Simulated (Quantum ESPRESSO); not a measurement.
# Band structure of P

A single layer of P with a rectangular cell, 2.1 Å from its lowest to its highest nuclei; a = 4.627 Å and b = 3.304 Å in the plane. The bands below were computed with PBE in Quantum ESPRESSO (a plane-wave cutoff of 490 eV). Dots are the computed points. Zero is the top of the valence band.

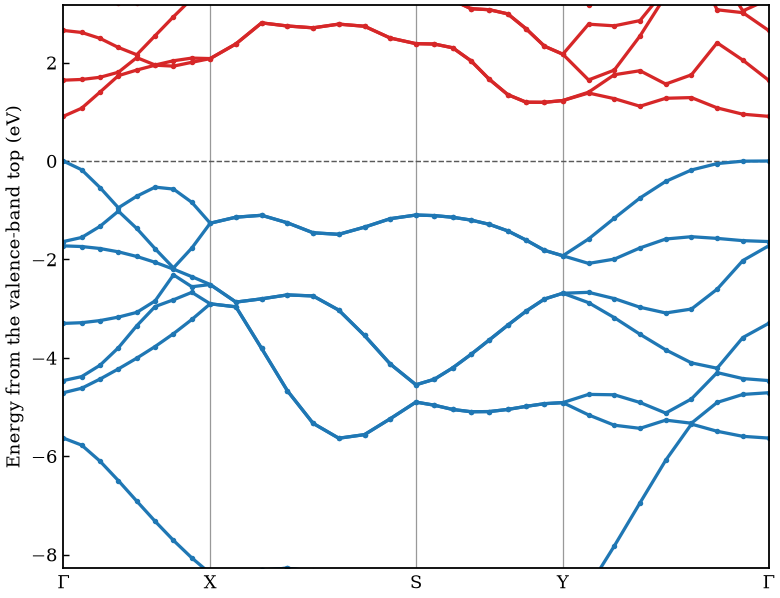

Both band edges lie at Γ on this path. The smallest gap on the path, 0.91 eV, is a vertical one to within 0.01 eV. Gaps from PBE tend to fall short of measured ones, often by a third or more.

Measured cost of this study's runs, whether or not they are used above (Quantum ESPRESSO's pw.x, PBE, P, 4 atoms, cutoff 36 Ry), all on 8 MPI ranks of Arm Neoverse V2, shared host:

| run | k-mesh | wall time |
| --- | --- | --- |
| SCF | 8×10×1 | 6.7 s |
| bands at fixed density | – | 3 s |

Each time is that of one step. Some steps read the files of earlier runs, which need not all be listed here.

[This study's Quantum ESPRESSO runs used version 7.5.]
